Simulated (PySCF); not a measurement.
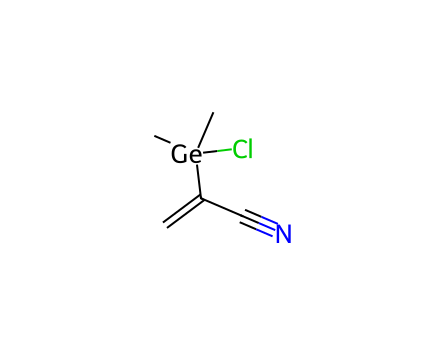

A structural formula.

> Give its SMILES.

C=[C](C#N)[Ge]([CH3])([CH3])[Cl]

> Give the formula, hydrogens included.

C5H8ClGeN.

More results for the same structure follow; atom numbers are the same in all pictures, views and colours differ. The geometry was computed by an optimisation with GFN2-xTB. No frequency run is at hand to confirm it as a minimum.

Excitation

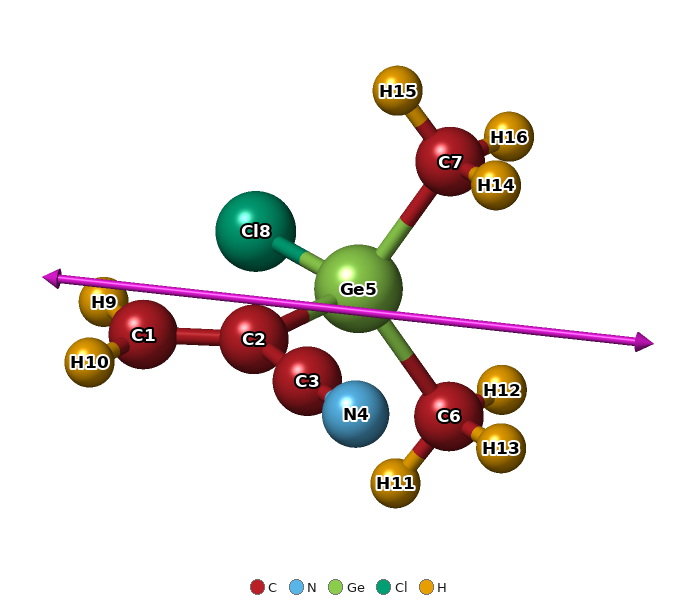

The double arrow shows the direction of the transition dipole to excited singlet state 3 (its length means nothing). No frequency run is at hand to confirm it as a minimum. Properties computed with TDDFT B3LYP/def2-SVPD, vertical, gas phase, core orbitals frozen in the response (PySCF 2.14.0).

> How is the transition polarised?

Nearly parallel to the C1–C2 bond.

> Give its energy, strength and character.

6.10 eV (203 nm), oscillator strength 0.18, mainly HOMO → LUMO (weight 0.54); transition dipole 2.79 D.

NMR shielding

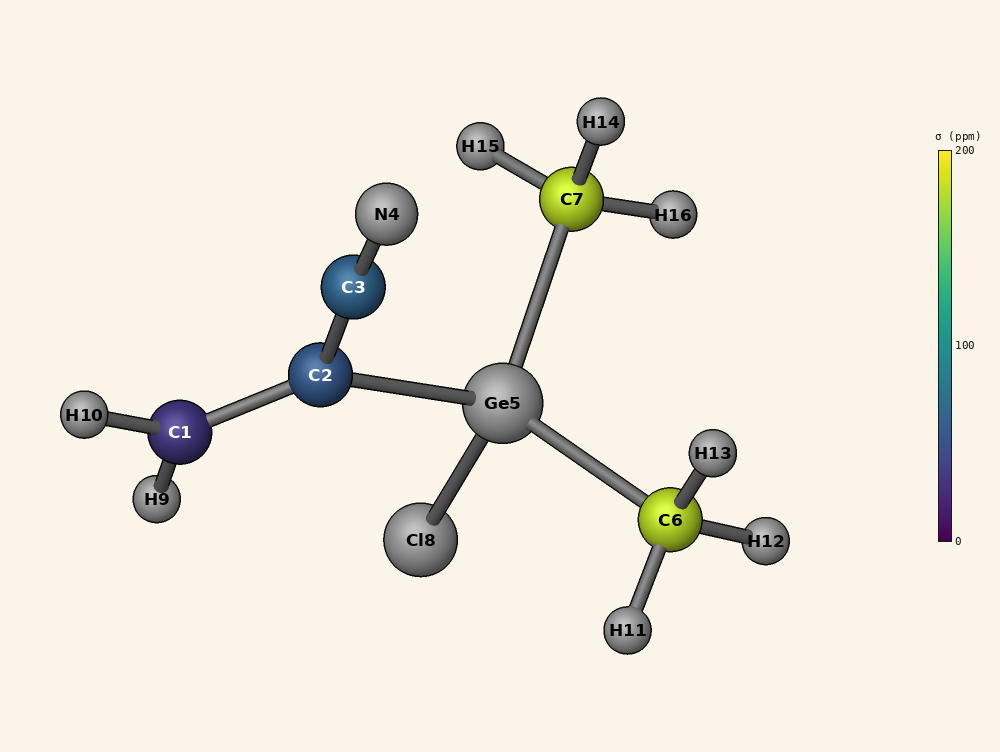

Atoms are coloured by their isotropic NMR shieldings (C only, the others grey). No frequency run is at hand to confirm it as a minimum. Method: GIAO PBE0/pcSseg-1 NMR shielding, non-relativistic, gas phase (PySCF 2.14.0).

> Which C atom is the most shielded (lowest chemical shift)?

C6, C7 (180.2 to 180.3 ppm).

> Which C atom is the least shielded (highest chemical shift)?

C1 (32.4 ppm).

> How wide is the range of C shifts?

147.9 ppm.

List the isotropic NMR shieldings of the C atoms.

| atom | σ (ppm) |
| --- | --- |
| C1 | 32.4 |
| C2 | 56.7 |
| C3 | 64.1 |
| C6 | 180.3 |
| C7 | 180.2 |

Quadrupole coupling

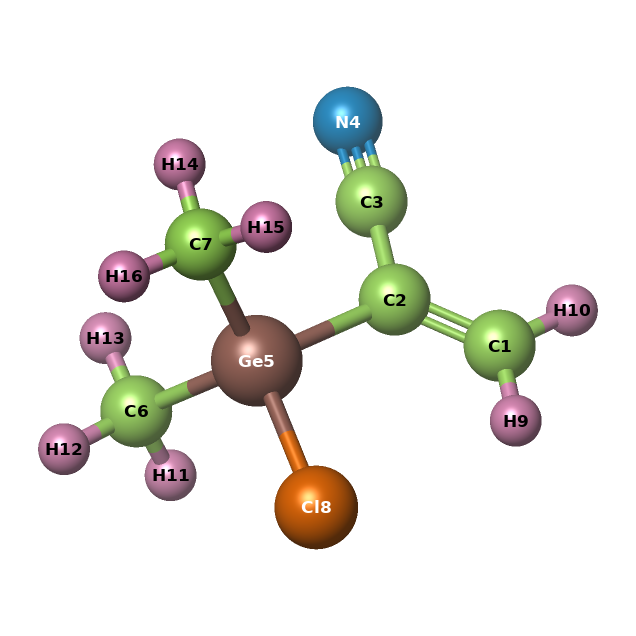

No frequency run is at hand to confirm it as a minimum. Electric field gradients from the ground-state density, PBE0/pcSseg-1 (PySCF 2.14.0), non-relativistic apart from any core potentials.

Give the largest field-gradient component, the quadrupole coupling constant and the asymmetry for 14N at N4 (Q = 20.44 mb), 73Ge at Ge5 (Q = −196 mb), 35Cl at Cl8 (Q = −81.7 mb).

| atom | V_zz (a.u.) | e²qQ/h (MHz) | η |
| --- | --- | --- | --- |
| N4 | −0.956 | −4.59 | 0.03 |
| Ge5 | 1.646 | −75.8 | 0.54 |
| Cl8 | 2.304 | −44.2 | 0.07 |

The geometry is semi-empirical. Around Ge such bond lengths and angles can be off by a tenth of an ångström or more and by several degrees, and values that hang on the shape move with them.

Wall time of the runs with 16 atoms in the input: PBE0/pcSseg-1 NMR shielding, 93 s; TDDFT B3LYP/def2-SVPD, 2.4 min. They ran on one thread of Arm Neoverse N1. This isn't a like-for-like benchmark. The hosts were shared with other jobs.
